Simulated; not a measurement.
# Run report: Pr3Pb, single-point calculation (part 1 of 2)

The run: single-point calculation of Pr3Pb (Pm-3m, 4 atoms in the cell). Method and program: DFT LDA+U, scalar-relativistic, plane waves, PAW, Ueff = 5 eV on Pr f, no spin polarisation.

It belongs to a series of runs on one base structure; here: no spin polarisation. Figures and captions count atoms from 1; the log counts them from 0 in places.

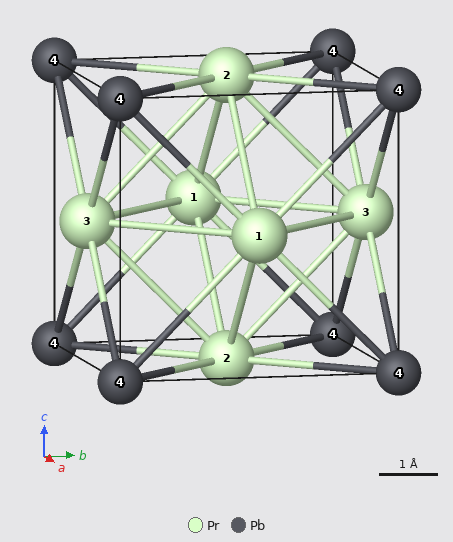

Fig. 1: The structure (ball-and-stick view of the cell of the calculation, seen slightly off an axis; atoms are numbered from 1 in the order of the input). An atom can appear more than once, as a periodic image.

**The input**
```yaml
crystal:
  lattice:
    - [4.947999736, 0.0, 0.0]
    - [0.0, 4.947999736, 0.0]
    - [0.0, 0.0, 4.947999736]
  atoms:
    - { symbol: Pr, position: [0.0, 0.5, 0.5] }
    - { symbol: Pr, position: [0.5, 0.5, 0.0] }
    - { symbol: Pr, position: [0.5, 0.0, 0.5] }
    - { symbol: Pb, position: [0.0, 0.0, 0.0] }
basis:
  ecutwfc: 420
  ecutrho_ratio: 4
kpoints:
  mp_grid: { grid: [6, 6, 6] }
hamiltonian:
  xc: lda
  hubbard: { sites: [{ species: Pr, l: f, u_eff: 5.0 }] }
scf:
  occupations: { method: gaussian, width: 0.05 }
output:
  forces: true
  stress: true
  eigenvalues: true
  populations: true
  hubbard: { sites: [{ species: Pr, l: f }] }
```

Command:
```bash
dft run input.yaml --threads 4 --pin off --max-ram 9216MiB --backend cpu --events-out ev --progress --plain --runs-dir out
```

**Output**
```
Pr: projections on atomic orbitals take those of the free atom [Kr 4d10] 4f3 5s2 5p6 5d0 6s2, of charge +0.00 (hamiltonian.pseudopotentials.projection_atoms); the dataset's partial waves leave at most 1.4e-3 of an orbital's norm unspanned inside its sphere
Pb: projections on atomic orbitals take those of the free atom [Xe 4f14] 5d10 6s2 6p2, of charge +0.00 (hamiltonian.pseudopotentials.projection_atoms); the dataset's partial waves leave at most 2.1e-5 of an orbital's norm unspanned inside its sphere
band count auto-derived: 52, from the close of a first SCF at 32 (N_el = 53.0; filled up to band 27; 32 by the electrons, moments and atoms)
Engine: dft, x86_64-unknown-linux-gnu
Pseudopotentials: kind: paw
Pseudopotential: Pr, paw, valence charge 13, recommended cutoff 420 eV (normal), Pr.paw
Pseudopotential: Pb, paw, valence charge 14, recommended cutoff 420 eV (normal), Pb.paw
Functional definition: SPW92
  exchange = slater_x
  correlation = pw_c
Crystal: 4 atoms, lattice volume = 121.140 Å³
Basis set: ecut = 420 eV, 2373 PW (Γ)
Bands: 32, of which v1, the nominal top of the filled ones, is band 27 counted from 1 (26 counted from 0)
Symmetry: 48 space group operations
Space group: Pm-3m (ITA 221), of the structure as read, at distance tolerance 4.9e-5 Å
k-points: 20 of 216
Non-local potential: Pr, projectors of the file, l = 0: 3, l = 1: 2, l = 2: 2, l = 3: 3
Non-local potential: Pb, projectors of the file, l = 0: 2, l = 1: 2, l = 2: 2, l = 3: 2
PAW form: soft (Blöchl's): semilocal exchange-correlation on the pseudo side does not see the compensation charge
PAW frozen core: Pr, regenerated for the run's functional, and the local potential with it (the file was generated under x = pbe(κ = 0.804, μ = 0.2195149727645171), c = pbe(β = 0.06672455060314922))
PAW frozen core: Pb, regenerated for the run's functional, and the local potential with it (the file was generated under x = pbe(κ = 0.804, μ = 0.2195149727645171), c = pbe(β = 0.06672455060314922))
PAW one-centre angular grid: Pr, 590 points (default); XC on 64 Gauss nodes
PAW one-centre angular grid: Pb, 590 points (default); XC on 64 Gauss nodes
Initial density: superposition of atomic densities (chi_scale 0.1, normalization cell, long waves kept (reshape's long-wave potential 0.00 eV rms))
Initial wavefunctions: pseudopotential atomic-orbital guess
Functional: x = slater, c = lda
SCF iter   1: F=—  HF=-31850.051491 eV  |F-HF|=—  |Δ(HF+E_count)|=         —  Δρ=1.25e-1  dr2=2.47e1  ethr=3.10e-3  ⟨swp⟩=6.5  Hψ=2907  notcnv=0
preconditioner: auto → Kerker (q_TF=auto, 2.377 Å⁻¹)  [metal: Δε(μ)=0.015 eV  Ē_g=10.405 eV  σ=0.050 eV  W_gap=0.17  n_scr=26 (ndim 8)  ℏωp=23.1 eV  f_vac=0.000  D(μ)=22.24/eV (n_scr^D=388)]
SCF iter   2: F=—  HF=-31853.503663 eV  |F-HF|=—  |Δ(HF+E_count)|=    3.45e0  Δρ=3.55e-1  dr2=1.63e2  ethr=3.10e-3  ⟨swp⟩=14.2  Hψ=4672  notcnv=0  defer=32  recentre
SCF iter   3: F=—  HF=-31847.983233 eV  |F-HF|=—  |Δ(HF+E_count)|=    5.52e0  Δρ=9.85e-2  dr2=1.48e1  ethr=3.10e-3  ⟨swp⟩=5.6  Hψ=2957  notcnv=0
SCF iter   4: F=—  HF=-31846.997443 eV  |F-HF|=—  |Δ(HF+E_count)|=   9.86e-1  Δρ=4.46e-2  dr2=6.34e0  ethr=3.10e-3  ⟨swp⟩=10.0  Hψ=2364  notcnv=0  defer=11
SCF iter   5: F=—  HF=-31849.403565 eV  |F-HF|=—  |Δ(HF+E_count)|=    2.41e0  Δρ=1.07e-1  dr2=1.51e1  ethr=3.10e-3  ⟨swp⟩=7.0  Hψ=2306  notcnv=0  defer=2  recentre
SCF iter   6: F=—  HF=-31848.367111 eV  |F-HF|=—  |Δ(HF+E_count)|=    1.04e0  Δρ=4.29e-2  dr2=3.02e0  ethr=3.10e-3  ⟨swp⟩=5.5  Hψ=1460  notcnv=0  defer=1
SCF iter   7: F=—  HF=-31850.616951 eV  |F-HF|=—  |Δ(HF+E_count)|=    2.25e0  Δρ=2.84e-2  dr2=8.56e-1  ethr=3.10e-3  ⟨swp⟩=6.8  Hψ=1757  notcnv=0  defer=5
SCF iter   8: F=—  HF=-31848.939778 eV  |F-HF|=—  |Δ(HF+E_count)|=    1.68e0  Δρ=5.80e-2  dr2=3.35e0  ethr=1.62e-3  ⟨swp⟩=5.5  Hψ=1389  notcnv=0  defer=6
SCF iter   9: F=—  HF=-31847.106477 eV  |F-HF|=—  |Δ(HF+E_count)|=    1.83e0  Δρ=6.58e-2  dr2=4.29e0  ethr=1.62e-3  ⟨swp⟩=4.2  Hψ=1076  notcnv=0  defer=4
SCF iter  10: F=—  HF=-31846.802782 eV  |F-HF|=—  |Δ(HF+E_count)|=   3.04e-1  Δρ=2.84e-2  dr2=4.03e-1  ethr=1.62e-3  ⟨swp⟩=4.2  Hψ=1137  notcnv=0  defer=1
SCF iter  11: F=—  HF=-31847.785295 eV  |F-HF|=—  |Δ(HF+E_count)|=   9.83e-1  Δρ=3.24e-2  dr2=2.59e-1  ethr=7.61e-4  ⟨swp⟩=5.8  Hψ=1356  notcnv=0
SCF iter  12: F=—  HF=-31848.470321 eV  |F-HF|=—  |Δ(HF+E_count)|=   6.85e-1  Δρ=3.55e-2  dr2=5.32e-1  ethr=4.89e-4  ⟨swp⟩=6.5  Hψ=1370  notcnv=0  defer=3
SCF iter  13: F=—  HF=-31848.732591 eV  |F-HF|=—  |Δ(HF+E_count)|=   2.62e-1  Δρ=3.69e-2  dr2=6.53e-1  ethr=4.89e-4  ⟨swp⟩=4.5  Hψ=1133  notcnv=0  defer=8
SCF iter  14: F=—  HF=-31848.269906 eV  |F-HF|=—  |Δ(HF+E_count)|=   4.63e-1  Δρ=3.35e-2  dr2=2.50e-1  ethr=4.89e-4  ⟨swp⟩=5.8  Hψ=1599  notcnv=0  defer=11
SCF iter  15: F=—  HF=-31847.488202 eV  |F-HF|=—  |Δ(HF+E_count)|=   7.82e-1  Δρ=3.22e-2  dr2=2.35e-1  ethr=4.71e-4  ⟨swp⟩=4.8  Hψ=1029  notcnv=0  defer=6
SCF iter  16: F=—  HF=-31846.692369 eV  |F-HF|=—  |Δ(HF+E_count)|=   7.96e-1  Δρ=1.99e-2  dr2=1.76e-1  ethr=4.43e-4  ⟨swp⟩=5.3  Hψ=1219  notcnv=0  defer=2
SCF iter  17: F=—  HF=-31846.510991 eV  |F-HF|=—  |Δ(HF+E_count)|=   1.81e-1  Δρ=1.17e-2  dr2=1.11e-1  ethr=3.32e-4  ⟨swp⟩=5.0  Hψ=1238  notcnv=1  defer=4
SCF iter  18: F=—  HF=-31846.542138 eV  |F-HF|=—  |Δ(HF+E_count)|=   3.11e-2  Δρ=1.09e-2  dr2=1.13e-1  ethr=2.09e-4  ⟨swp⟩=6.8  Hψ=1407  notcnv=0  defer=2
SCF iter  19: F=—  HF=-31846.523817 eV  |F-HF|=—  |Δ(HF+E_count)|=   1.83e-2  Δρ=1.47e-2  dr2=2.24e-1  ethr=2.09e-4  ⟨swp⟩=5.0  Hψ=1096  notcnv=0  defer=1
SCF iter  20: F=—  HF=-31846.511332 eV  |F-HF|=—  |Δ(HF+E_count)|=   1.25e-2  Δρ=8.39e-3  dr2=7.31e-2  ethr=2.09e-4  ⟨swp⟩=3.0  Hψ=898  notcnv=0
SCF iter  21: F=—  HF=-31846.507426 eV  |F-HF|=—  |Δ(HF+E_count)|=   3.91e-3  Δρ=3.24e-3  dr2=1.10e-2  ethr=1.38e-4  ⟨swp⟩=2.5  Hψ=840  notcnv=0
SCF iter  22: F=—  HF=-31846.506794 eV  |F-HF|=—  |Δ(HF+E_count)|=   6.32e-4  Δρ=4.40e-4  dr2=1.49e-4  ethr=2.07e-5  ⟨swp⟩=2.4  Hψ=850  notcnv=0
SCF iter  23: F=—  HF=-31846.506832 eV  |F-HF|=—  |Δ(HF+E_count)|=   3.80e-5  Δρ=5.93e-4  dr2=3.59e-4  ethr=2.80e-7  ⟨swp⟩=4.0  Hψ=1263  notcnv=0
SCF iter  24: F=—  HF=-31846.506776 eV  |F-HF|=—  |Δ(HF+E_count)|=   5.60e-5  Δρ=1.37e-4  dr2=1.73e-5  ethr=2.80e-7  ⟨swp⟩=2.8  Hψ=743  notcnv=0
SCF iter  25: F=—  HF=-31846.506768 eV  |F-HF|=—  |Δ(HF+E_count)|=   7.23e-6  Δρ=1.71e-5  dr2=3.28e-7  ethr=3.27e-8  ⟨swp⟩=3.0  Hψ=793  notcnv=0
SCF iter  26: F=-31846.506768 eV  HF=-31846.506768 eV  |F-HF|=5.85e-9  |Δ(HF+E_count)|=   1.94e-8  Δρ=3.80e-6  dr2=1.71e-8  ethr=1.89e-10  ⟨swp⟩=10.9  Hψ=4306  notcnv=0
SCF 1, on 32 bands, converged in 26 iterations: F = -31846.506768 eV; the run's SCF on all bands comes behind
  greatest PAW one-centre occupation: 0.977 electrons in one spin orbital (limit 2), on the Pb atom at site 3 (counted from 0), in its partial waves of l = 2
Following the negative reading down, search 1: the free energy F (with its fill's electron-count term) along its direction. At the converged state itself: F - F(close) = -3.274e-11 eV
  point 1 (+, 4.0e-4 eV away): F - F(close) = -2.308e-3 eV
  point 2 (+, 1.6e-3 eV away): F - F(close) = -9.978e-3 eV
  point 3 (+, 6.4e-3 eV away): F - F(close) = -5.013e-2 eV
  point 4 (+, 2.6e-2 eV away): F - F(close) = -2.767e-1 eV
  point 5 (+, 1.0e-1 eV away): F - F(close) = -8.118e-1 eV
  point 6 (+, 4.1e-1 eV away): F - F(close) = -9.820e-1 eV
  point 7 (+, 1.6e0 eV away): F - F(close) = +6.046e-1 eV
  point 8 (-, 2.6e-2 eV away): F - F(close) = -9.963e-2 eV
  point 9 (-, 1.0e-1 eV away): F - F(close) = -5.830e-1 eV
  point 10 (-, 4.1e-1 eV away): F - F(close) = -3.398e0 eV
  point 11 (-, 1.6e0 eV away): F - F(close) = -5.076e0 eV
  point 12 (-, 6.6e0 eV away): F - F(close) = -5.630e0 eV
  point 13 (-, 2.6e1 eV away): F - F(close) = -5.476e0 eV
Initial density: handed on by an earlier stage of this run
Initial wavefunctions: those handed on with the density
iter 1 solved again at ethr=2.02e-3 eV; its pass at ethr=3.10e-3 eV (dr2=1.07e0 eV) is discarded
SCF iter   1: F=—  HF=-31852.770677 eV  |F-HF|=—  |Δ(HF+E_count)|=         —  Δρ=1.97e-2  dr2=1.13e0  ethr=2.02e-3  ⟨swp⟩=1.0  Hψ=5563  notcnv=0
preconditioner: auto → Kerker (q_TF=auto, 2.377 Å⁻¹)  [metal: Δε(μ)=0.008 eV  Ē_g=12.716 eV  σ=0.050 eV  W_gap=0.09  n_scr=26 (ndim 8)  ℏωp=23.1 eV  f_vac=0.000  D(μ)=9.13/eV (n_scr^D=92)]
SCF iter   2: F=—  HF=-31852.476602 eV  |F-HF|=—  |Δ(HF+E_count)|=   2.94e-1  Δρ=7.36e-3  dr2=2.97e-1  ethr=2.02e-3  ⟨swp⟩=5.9  Hψ=1507  notcnv=0  defer=6
SCF iter   3: F=—  HF=-31852.408784 eV  |F-HF|=—  |Δ(HF+E_count)|=   6.78e-2  Δρ=2.77e-3  dr2=4.64e-2  ethr=5.61e-4  ⟨swp⟩=4.0  Hψ=1085  notcnv=0  defer=18
SCF iter   4: F=—  HF=-31852.395832 eV  |F-HF|=—  |Δ(HF+E_count)|=   1.30e-2  Δρ=6.93e-4  dr2=1.52e-3  ethr=8.75e-5  ⟨swp⟩=4.0  Hψ=1051  notcnv=0  defer=18
SCF iter   5: F=—  HF=-31852.395405 eV  |F-HF|=—  |Δ(HF+E_count)|=   4.27e-4  Δρ=2.00e-4  dr2=9.31e-5  ethr=2.88e-6  ⟨swp⟩=2.2  Hψ=863  notcnv=0  defer=17
SCF iter   6: F=—  HF=-31852.395384 eV  |F-HF|=—  |Δ(HF+E_count)|=   2.12e-5  Δρ=6.23e-5  dr2=4.99e-6  ethr=1.76e-7  ⟨swp⟩=2.2  Hψ=1165  notcnv=0  defer=17
SCF iter   7: F=—  HF=-31852.395382 eV  |F-HF|=—  |Δ(HF+E_count)|=   1.88e-6  Δρ=8.82e-6  dr2=1.80e-7  ethr=9.41e-9  ⟨swp⟩=2.6  Hψ=1187  notcnv=0  defer=17
SCF iter   8: F=-31852.395382 eV  HF=-31852.395382 eV  |F-HF|=1.32e-9  |Δ(HF+E_count)|=   3.47e-8  Δρ=2.13e-6  dr2=5.89e-9  ethr=1.89e-10  ⟨swp⟩=20.6  Hψ=4620  notcnv=0
SCF 2, on 32 bands, converged in 8 iterations: F = -31852.395382 eV; the run's SCF on all bands comes behind
  greatest PAW one-centre occupation: 0.977 electrons in one spin orbital (limit 2), on the Pr atom at site 2 (counted from 0), in its partial waves of l = 0
The SCF behind sets out from the state of the SCF that stage 1 started: 5.9 eV lower in free energy than the state whose close was followed first; 26 iterations were spent on what was left
The result of the SCF on 32 bands, without a stress, told ahead of the SCF on all bands, whose result is the run's:
SCF converged after 8 iterations
Free energy (F): -31852.395382 eV
Harris-Foulkes:  -31852.395382 eV  (|F-HF|=1.32e-9)
Internal energy: -31852.387308 eV  (E = F + TS)
E sigma→0 (E₀):  -31852.391345 eV
Entropy (-TS):   -0.008075 eV (-2.019 meV/atom)
Fermi energy:    13.032452 eV
```

The LDA+U single point behind this (4 atoms in its input) needed 12 s (wall time) on 4 threads of AMD EPYC 7R43 (Zen 3), with a peak memory of 0.66 GiB. The host was shared, and the program was a development build.
